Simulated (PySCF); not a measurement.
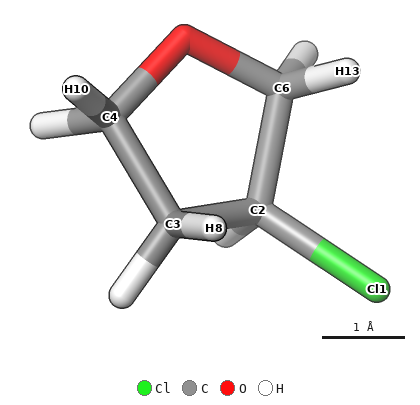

Figure 1. The input geometry (stick view, seen at a tilt; atoms are numbered from 1 in the order of the input). Bond lengths as drawn: C–C 1.53 Å, C–Cl 1.77 Å, C–H 1.09 to 1.10 Å and C–O 1.41 to 1.42 Å.

NMR shielding calculation, with input and output: C4H7ClO

The run: NMR shielding calculation of C4H7ClO. Method and program: GIAO PBE0/pcSseg-1 NMR shielding, non-relativistic, gas phase (PySCF 2.14.0).

The geometry comes from this level: GFN2-xTB, coordinate held. Figures and captions count atoms from 1; the log counts them from 0 in places.

**Input**
```
{"job": {"kind": "nmr", "xc": "PBE0", "basis": "pcSseg-1", "every": 2, "pop": false}, "charge": 0, "multiplicity": 1}
Cl    -1.988170    -1.425490    -0.958300
C     -0.819877    -0.606603     0.096554
C      0.626085    -0.796962    -0.351731
C      1.291754     0.426219     0.278322
O      0.308509     1.451628     0.329112
C     -0.970022     0.916057     0.048958
H     -0.980296    -0.990976     1.106176
H      0.680266    -0.749561    -1.439867
H      1.059876    -1.734326    -0.012254
H      2.143066     0.792040    -0.300942
H      1.628155     0.206756     1.300820
H     -1.682363     1.296783     0.785927
H     -1.291048     1.234583    -0.952201
```

The first line tells a small driver script what to run in PySCF; the rest is the geometry in Å.

Hardware: 1 CPU thread, shared host.

Launch command:
```bash
OMP_NUM_THREADS=1 python <driver script> task.json out
```

**Log**
```
coarse grid: 11400 points
cycle   1  E = -691.4775574691  dE =  7.852e-01  |g| = 5.505e-01  |ddm| = 3.148e+00
cycle   2  E = -691.4211977259  dE =  5.636e-02  |g| = 7.951e-01  |ddm| = 1.168e+00
cycle   3  E = -691.5353528764  dE = -1.142e-01  |g| = 7.171e-02  |ddm| = 7.538e-01
cycle   4  E = -691.5362904073  dE = -9.375e-04  |g| = 2.589e-02  |ddm| = 7.592e-02
cycle   5  E = -691.5364305612  dE = -1.402e-04  |g| = 5.927e-03  |ddm| = 2.449e-02
cycle   6  E = -691.5364379116  dE = -7.350e-06  |g| = 1.593e-03  |ddm| = 6.123e-03
final grid: 105392 points
cycle   7  E = -691.5828462728  dE = -2.603e-05  |g| = 1.241e-02  |ddm| = 2.619e-02
cycle   8  E = -691.5828127208  dE =  3.355e-05  |g| = 1.830e-02  |ddm| = 1.999e-02
cycle   9  E = -691.5828754528  dE = -6.273e-05  |g| = 1.201e-03  |ddm| = 1.292e-02
cycle  10  E = -691.5828757302  dE = -2.774e-07  |g| = 2.813e-04  |ddm| = 1.284e-03
cycle  11  E = -691.5828757466  dE = -1.645e-08  |g| = 4.961e-05  |ddm| = 2.647e-04
cycle  12  E = -691.5828757471  dE = -4.854e-10  |g| = 1.793e-05  |ddm| = 7.776e-05
```

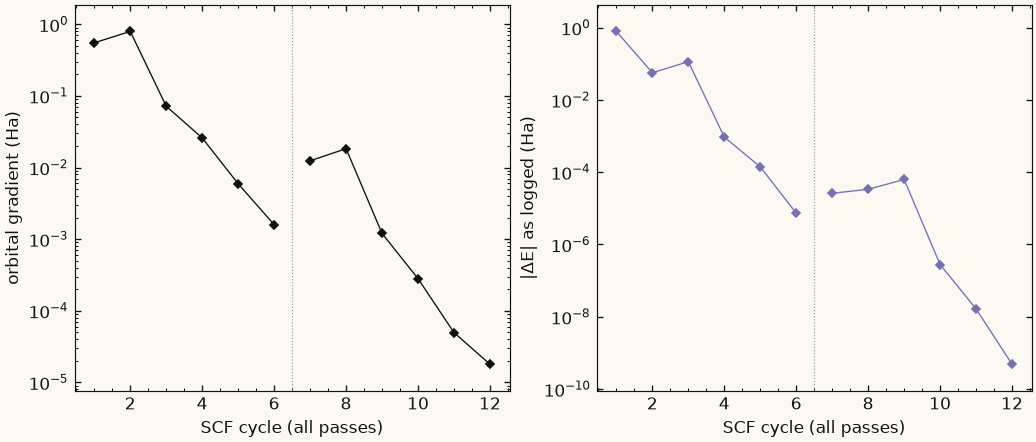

Figure 2. Convergence of the self-consistent field: orbital gradient and size of the energy change against the SCF cycle. The dotted line marks the change from a coarse to the final integration grid. The first 6 cycles use a coarse grid, the final grid takes over at cycle 7, and the field converges after 12 cycles in all.

```
converged SCF energy = -691.5828757471

GIAO shielding tensors (ppm)
atom      isotropic    diamagn.    paramagn.     s11        s22        s33       span
  0 Cl     830.246    1145.964    -315.718    654.451    757.563   1078.723    424.272
  1 C      126.636     247.573    -120.937     93.534    128.640    157.733     64.199
  2 C      145.674     249.135    -103.460    115.945    148.553    172.526     56.581
  3 C      115.504     243.523    -128.020     72.750    105.738    168.023     95.272
  4 O      292.918     395.498    -102.580    189.166    288.356    401.231    212.065
  5 C      107.383     243.165    -135.782     67.211     99.504    155.432     88.221
  6 H       27.556      29.984      -2.429     22.886     26.959     32.822      9.936
  7 H       29.621      30.191      -0.570     25.075     29.376     34.414      9.339
  8 H       29.480      29.854      -0.373     26.003     27.183     35.254      9.251
  9 H       27.393      28.258      -0.865     23.113     25.906     33.160     10.048
 10 H       27.709      29.169      -1.460     22.679     26.281     34.166     11.488
 11 H       27.285      28.429      -1.144     23.130     27.113     31.611      8.481
 12 H       27.896      29.083      -1.187     22.866     28.468     32.353      9.487
```

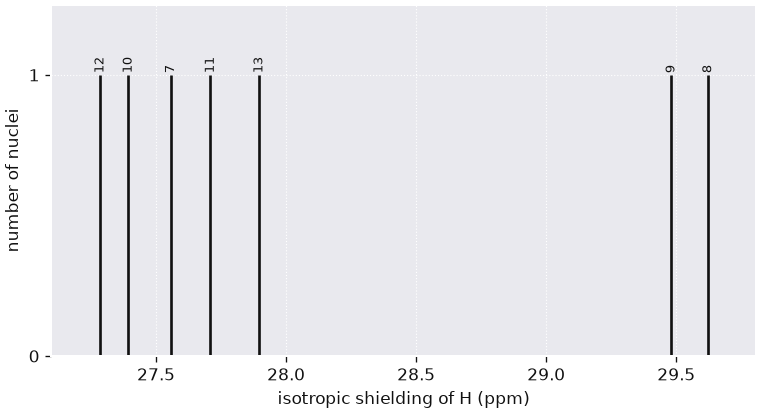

Figure 3. Isotropic shieldings of the hydrogen nuclei in this fixed geometry, labelled by atom number; shielding grows to the right, so chemical shift grows to the left. The least shielded is H12 (27.3 ppm), the most shielded H8 (29.6 ppm).

**Results in brief**

```json
{"quantity": "outcome", "value": "converged"}
{"quantity": "total energy", "value": "−691.582876 hartree"}
{"quantity": "HOMO", "value": "−7.41 eV"}
{"quantity": "LUMO", "value": "0.60 eV"}
{"quantity": "dipole moment", "value": "1.54 D"}
{"quantity": "isotropic shielding, Cl", "value": "830.2 ppm"}
{"quantity": "isotropic shielding, C", "value": "107.4 to 145.7 ppm"}
{"quantity": "isotropic shielding, O", "value": "292.9 ppm"}
{"quantity": "isotropic shielding, H", "value": "27.3 to 29.6 ppm"}
{"quantity": "wall time", "value": "9.2 s"}
{"quantity": "peak memory", "value": "0.75 GiB"}
```

Hardware used: one thread of Arm Neoverse V2. The machine was shared with other jobs.
